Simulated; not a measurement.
NaCl: single-point calculation

The run: single-point calculation of NaCl (2 atoms in the cell). Method and program: DFT, PBE, plane waves, PAW, no spin polarisation.

The structure was built on a prototype by a generator. The geometry comes from this level: r2SCAN. It belongs to a series of runs on one base structure; here: scf.n_extra_bands = 0. Figures and captions count atoms from 1; the log counts them from 0 in places.

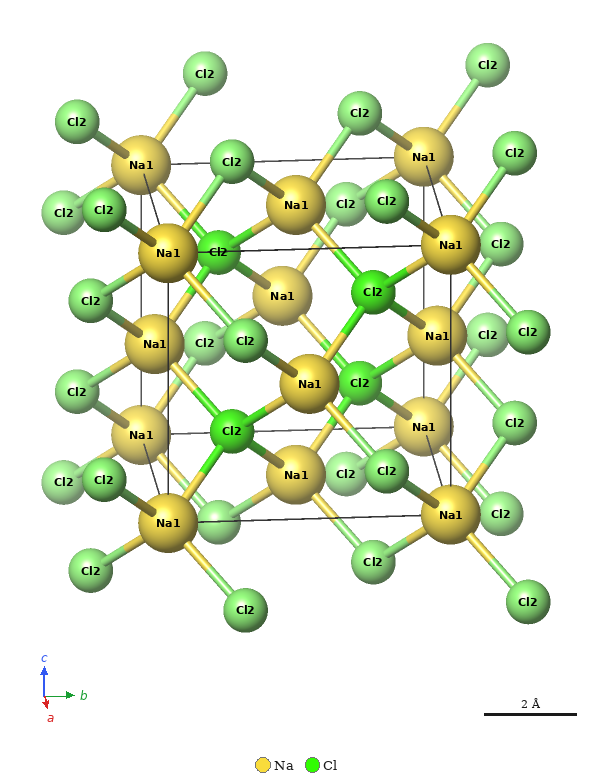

Figure 1. The structure as given in the input (ball-and-stick view of the cell 4 times as large as that of the calculation, set on its symmetry axes, seen at an oblique angle; neighbours outside the cell are drawn fainter; atoms are numbered from 1 in the order of the input). An atom can appear more than once, as a periodic image. Near neighbours in the periodic cell (some may lie outside the picture): Na has 4 Cl at 2.67 Å; Cl has 4 Na at 2.67 Å.

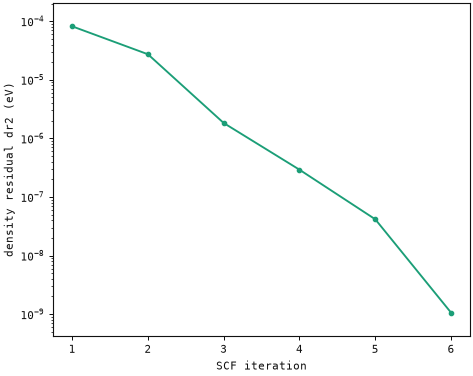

Figure 2. Convergence of the self-consistent field: density residual dr2 against the SCF iteration. The residual falls at every step.

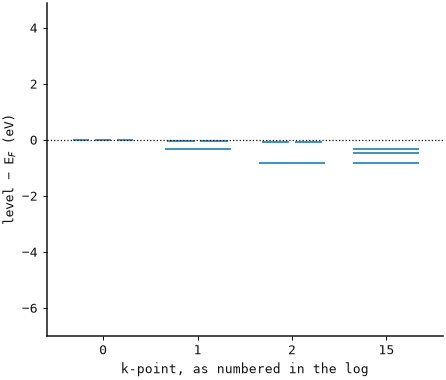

Figure 3. Kohn–Sham levels near the Fermi level (dotted) at the few k-points that the log prints; levels within 0.02 eV of each other stand side by side. Among these points the highest filled and lowest empty levels are 4.94 eV apart, which is the gap on the mesh.

The input and output of the run follow.

Input
```yaml
crystal:
  lattice:
    - [0.0, 3.0872727775, 3.0872727775]
    - [3.0872727775, 0.0, 3.0872727775]
    - [3.0872727775, 3.0872727775, 0.0]
  atoms:
    - { symbol: Na, position: [0.0, 0.0, 0.0] }
    - { symbol: Cl, position: [0.25, 0.25, 0.25] }
kpoints:
  mp_grid: { grid: [6, 6, 6] }
hamiltonian:
  xc: pbe
scf:
  occupations: { method: fixed }
  n_extra_bands: 0
output:
  forces: true
  stress: true
  eigenvalues: true
```

Launched with:
```bash
dft run input.yaml --threads 4 --pin off --max-ram 3686MiB --backend cpu --events-out ev --progress --plain --runs-dir out
```

The program's output
```
scf.n_extra_bands = 0 over 8 filled bands (N_el = 16.0): the run solves 9 bands
Engine: dft, aarch64-unknown-linux-gnu
Pseudopotentials: kind: paw
Pseudopotential: Na, paw, valence charge 9, recommended cutoff 420 eV (normal), Na.paw
Pseudopotential: Cl, paw, valence charge 7, recommended cutoff 420 eV (normal), Cl.paw
Functional definition: PBE
  parameter kappa = 0.804
  parameter beta = 0.06672455060314922
  exchange = pbe_x(kappa = kappa, mu = beta*pi^2/3)
  correlation = pbe_c(beta = beta)
Crystal: 2 atoms, lattice volume = 58.851 Å³
Basis set: ecut = 420 eV, 1139 PW (Γ), exchange–correlation on 60×60×60 points (8 copies of the dense FFT grid, shifted against one another)
Bands: 9, of which v1, the nominal top of the filled ones, is band 8 counted from 1 (7 counted from 0)
Symmetry: 24 space group operations
Space group: F-43m (ITA 216), of the structure as read, at distance tolerance 3.9e-5 Å
k-points: 16 of 216 (time reversal used)
Non-local potential: Na, projectors of the file, l = 0: 3, l = 1: 2, l = 2: 1
Non-local potential: Cl, projectors of the file, l = 0: 2, l = 1: 2, l = 2: 2
PAW form: soft (Blöchl's): semilocal exchange-correlation on the pseudo side does not see the compensation charge
PAW one-centre angular grid: Na, 110 points (default); XC on 64 Gauss nodes
PAW one-centre angular grid: Cl, 110 points (default); XC on 64 Gauss nodes
Initial density: superposition of atomic densities (neutral atoms: chi_scale 0, normalization atom), corrected by the library's trained network
Initial wavefunctions: pseudopotential atomic-orbital guess
Functional: x = pbe(κ = 0.804, μ = 0.2195149727645171), c = pbe(β = 0.06672455060314922)
SCF iter   1: F=—  HF=-2569.416807 eV  |F-HF|=—  |Δ(HF+E_count)|=         —  Δρ=4.80e-4  dr2=8.19e-5  ethr=1.77e-3  ⟨swp⟩=4.2  Hψ=766  notcnv=0
preconditioner: auto → none  [insulator: Δε(μ)=4.929 eV  Ē_g=18.022 eV  n_scr=14 (ndim 8)  ℏωp=18.1 eV  f_vac=0.246  ε∞_Penn≈2.0]
SCF iter   2: F=—  HF=-2569.415850 eV  |F-HF|=—  |Δ(HF+E_count)|=   9.57e-4  Δρ=2.48e-4  dr2=2.73e-5  ethr=5.12e-7  ⟨swp⟩=3.0  Hψ=463  notcnv=0
SCF iter   3: F=—  HF=-2569.415853 eV  |F-HF|=—  |Δ(HF+E_count)|=   3.33e-6  Δρ=7.54e-5  dr2=1.83e-6  ethr=1.71e-7  ⟨swp⟩=2.0  Hψ=287  notcnv=0
SCF iter   4: F=—  HF=-2569.415858 eV  |F-HF|=—  |Δ(HF+E_count)|=   5.44e-6  Δρ=2.71e-5  dr2=2.92e-7  ethr=1.14e-8  ⟨swp⟩=2.6  Hψ=259  notcnv=0
iter 5 did not close the SCF: its close was put off for the readings that it lacked (scf_convergence_deferred on its scf_iter line)
SCF iter   5: F=-2569.415860 eV  HF=-2569.415860 eV  |F-HF|=1.81e-9  |Δ(HF+E_count)|=   1.68e-6  Δρ=9.08e-6  dr2=4.16e-8  ethr=1.83e-9  ⟨swp⟩=3.0  Hψ=286  notcnv=0
SCF iter   6: F=-2569.415860 eV  HF=-2569.415860 eV  |F-HF|=4.88e-9  |Δ(HF+E_count)|=   1.67e-8  Δρ=1.73e-6  dr2=1.06e-9  ethr=2.60e-10  ⟨swp⟩=2.1  Hψ=593  notcnv=0
SCF 1 converged in 6 iterations: F = -2569.415860 eV  dr2 = 1.06e-9
  greatest PAW one-centre occupation: 0.999 electrons in one spin orbital (limit 2), on the Na atom at site 0 (counted from 0), in its partial waves of l = 0
SCF converged after 6 iterations
Free energy (F): -2569.415860 eV
Harris-Foulkes:  -2569.415860 eV  (|F-HF|=4.88e-9)
Internal energy: -2569.415860 eV  (E = F + TS)
E sigma→0 (E₀):  -2569.415860 eV
Fermi energy:    -1.002022 eV
--- Per-component energies (eV) ---
  E_band       = -263.516087
  E_kinetic    = 282.914616
  E_local      = -1747.182999  (includes V_loc(G=0)·N_el)
  E_nonlocal   = 143.659861
  E_hartree    = 633.478703
  E_xc         = -146.916583
  E_vxc        = -173.118076  (∫ρ·V_xc dr)
  E_paw        = -922.544732  (= ΣΔE_a)
  E_vpaw       = -36.746031  (= ΣTr[D̂ρ^β])
  E_aug_tail   = 0.000056  (compensation charges beyond the density's cutoff)
  E_ewald      = -812.824783
  E_smearing   = -0.000000  (= −TS)
  E_closure    = -0.000000  (closes the sum)
  Σ components = -2569.415860   (vs F -2569.415860, Δ=0.00e0)
--- Forces (eV/Å), atoms counted from 1 ---
  atom   1  Na     0.00000000    -0.00000000    -0.00000000
  atom   2  Cl    -0.00000000     0.00000000     0.00000000
  max |Σ_I F_I| component: 3.01e-17 eV/Å
--- Stress (GPa, compression-positive) ---
        0.703981       0.000000      -0.000000
        0.000000       0.703981       0.000000
       -0.000000       0.000000       0.703981
  P = ⅓ Tr σ = 0.7040 GPa (7.040 kbar)
--- Band table (eV; the first three rows and the last of 16) ---
  k-point 0: bands = ["-49.6849", "-21.6040", "-21.6040", "-21.6040", "-13.1194", "-1.0020", "-1.0020", "-1.0020", "3.9399"]
  k-point 1: bands = ["-49.6848", "-21.6076", "-21.6044", "-21.6044", "-13.0841", "-1.3213", "-1.0259", "-1.0259", "4.5481"]
  k-point 2: bands = ["-49.6847", "-21.6148", "-21.6052", "-21.6052", "-13.0123", "-1.8391", "-1.0724", "-1.0724", "5.7839"]
  k-point 15: bands = ["-49.6846", "-21.6183", "-21.6091", "-21.6079", "-12.9297", "-1.8154", "-1.4815", "-1.3367", "6.5804"]
```

Key numbers

```tsv
quantity	value
outcome	converged
space group (tolerance 0.01 Å)	F-43m (216)
electrons treated	16
free energy	−2569.4159 eV
Fermi energy	−1.002 eV
gap on the k-point mesh	4.94 eV
pressure	0.70 GPa
largest force (length of the vector)	under 0.001 eV/Å
hardware	4 threads of Arm Neoverse V1, 112 GiB of memory available, shared host
peak memory	0.28 GiB
```

Remarks

Settings chosen away from the usual ones: scf.n_extra_bands = 0.

The run behind this (2 atoms in its input) needed 0.43 s on 4 threads of Arm Neoverse V1. The machine was shared with other jobs. The program was a development build.
